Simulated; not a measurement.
System: Be2BH, space group P4/mmm (No. 123), 4 atoms in the cell.

```cif
data_structure
_symmetry_space_group_name_H-M 'P4/mmm'
_symmetry_Int_Tables_number 123
_cell_length_a 2.3668
_cell_length_b 2.3668
_cell_length_c 5.0746
_cell_angle_alpha 90.000
_cell_angle_beta 90.000
_cell_angle_gamma 90.000
_cell_volume 28.43
loop_
_atom_site_label
_atom_site_type_symbol
_atom_site_symmetry_multiplicity
_atom_site_Wyckoff_symbol
_atom_site_fract_x
_atom_site_fract_y
_atom_site_fract_z
_atom_site_occupancy
Be1 Be 2 g 0.00000 0.00000 0.29167 1
B1 B 1 c 0.50000 0.50000 0.00000 1
H1 H 1 a 0.00000 0.00000 0.00000 1
```

DFT PBE, scalar-relativistic, plane waves, PAW, no spin polarisation, 20×20×10 k mesh, Gaussian smearing of 0.1 eV.

What does the calculation give for the electronic structure? The path is Γ–X–M–Γ–Z–R–A–Z|X–R|M–A.

A metal: 3 bands cross the Fermi level along this path. Bands cross the Fermi level on Γ–X, X–M, M–Γ, Z–R, R–A, A–Z and X–R, and not on Γ–Z and M–A. At A the nearest levels lie 1.43 eV below and 0.21 eV above the Fermi level.

The structure is an invented one, so it need not be a known or stable phase.

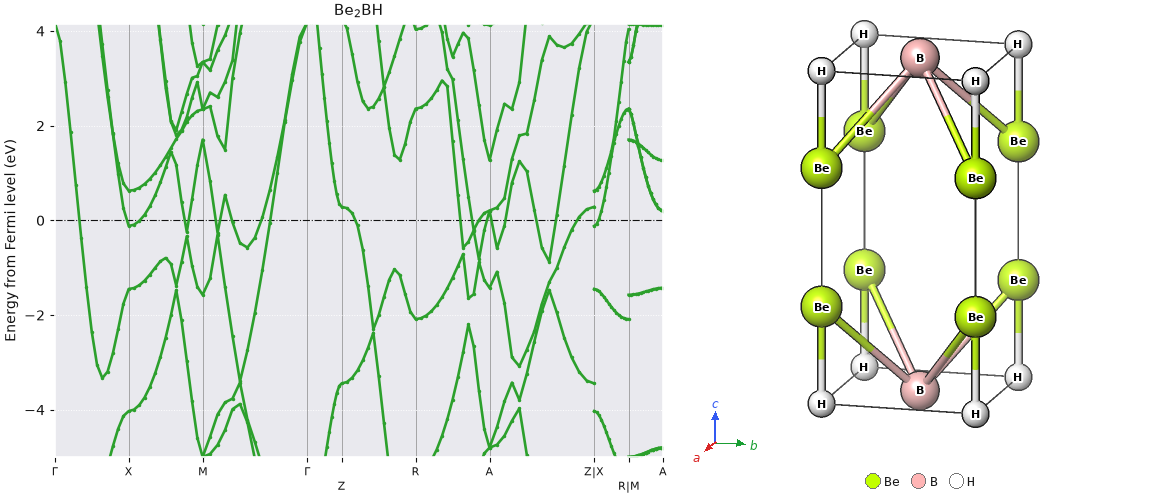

Band structure, beside the structure. Energies are counted from the Fermi level.

The PBE single point behind this (4 atoms in its input) took 48 s (wall time) on one thread of Intel Xeon 6975P-C (Granite Rapids), with a peak memory of 0.47 GiB. The command was `dft run input.yaml --threads 1 --pin off --max-ram 2048MiB --backend cpu --events-out ev --progress --plain --runs-dir out`. The host was shared, so the time is rough. The program was a development build.
